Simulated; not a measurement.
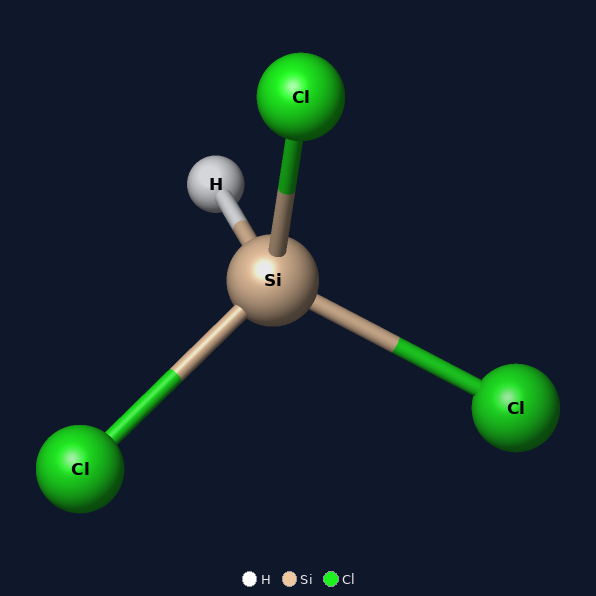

The computed structure is the end point of a PBE0-D4/def2-TZVP optimisation. Method: RHF-CCSD(T), frozen core/def2-TZVPP.

Computed properties:

The species is Cl3HSi.
- T1 diagnostic: 0.009

Timing: the CCSD(T)/def2-TZVPP run behind this (5 atoms in its input) took 24 s of wall time on 4 threads (processor not recorded). The program was a development build.
